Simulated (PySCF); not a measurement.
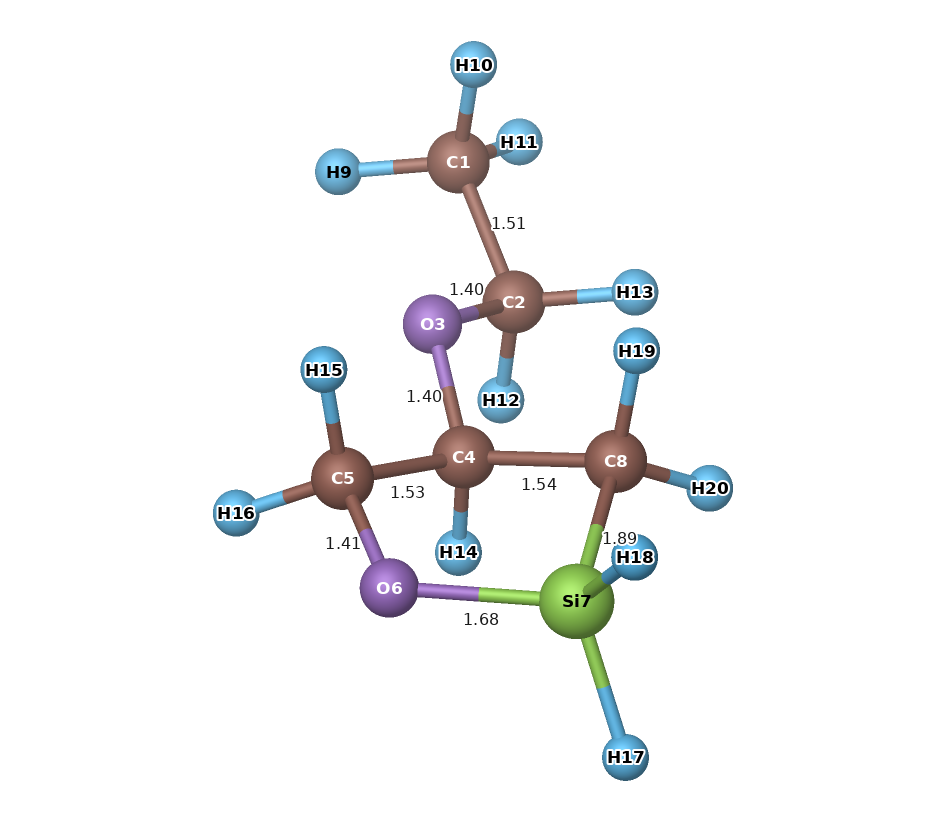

The numbers beside the sticks are distances in Å. Sticks don't show bond order. The computed structure is the end point of a PBE0-D3(BJ)/def2-SVP optimisation. No frequency run is at hand to confirm it as a minimum.

Question: Which of the marked bonds are single, double, triple or aromatic?

Answer: C1–C2 single; C2–O3 single; O3–C4 single; C4–C5 single; C4–C8 single; C5–O6 single; O6–Si7 single; Si7–C8 single.

Question: Write the SMILES.

Answer: CCO[C@@H]1CO[SiH2]C1

Cost: the PBE0-D3(BJ)/def2-SVP geometry optimisation behind this (20 atoms in its input) took 2 min (wall time) on one thread of Arm Neoverse V1, with a peak memory of 0.85 GiB. The host was shared with other jobs.
